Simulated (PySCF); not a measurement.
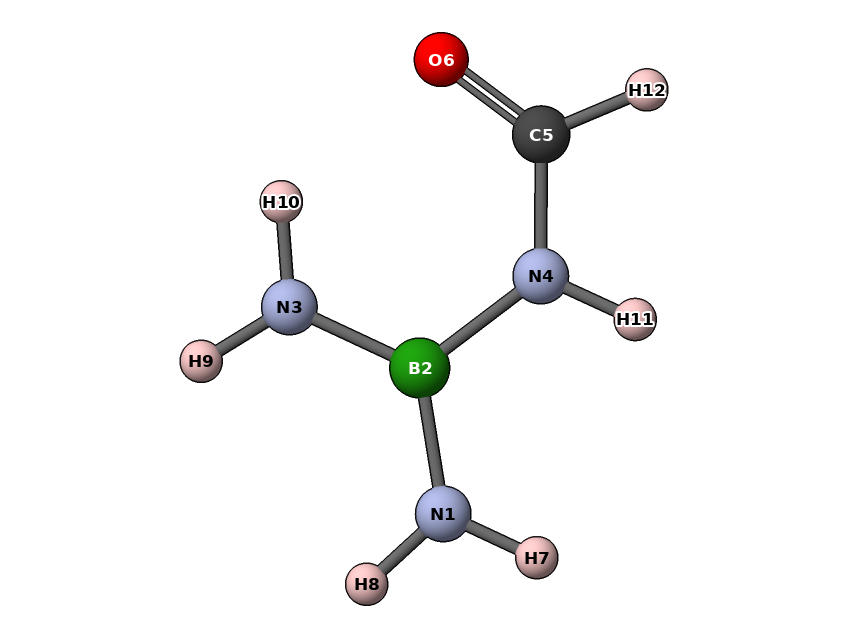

The questions are on isotropic NMR shieldings of the N atoms. The geometry was computed by an optimisation with PBE0-D3(BJ)/def2-SVP. No frequency run is at hand to confirm it as a minimum. Properties computed with GIAO WP04/pcSseg-2 NMR shielding, non-relativistic, gas phase (PySCF 2.14.0).

Give the isotropic NMR shieldings of the N atoms atom by atom.

| atom | σ (ppm) |
| --- | --- |
| N1 | 205.7 |
| N3 | 195.9 |
| N4 | 102.1 |

Timing: the WP04/pcSseg-2 NMR shielding run behind this (12 atoms in its input) took 44 s (wall time) on one thread (processor not recorded).
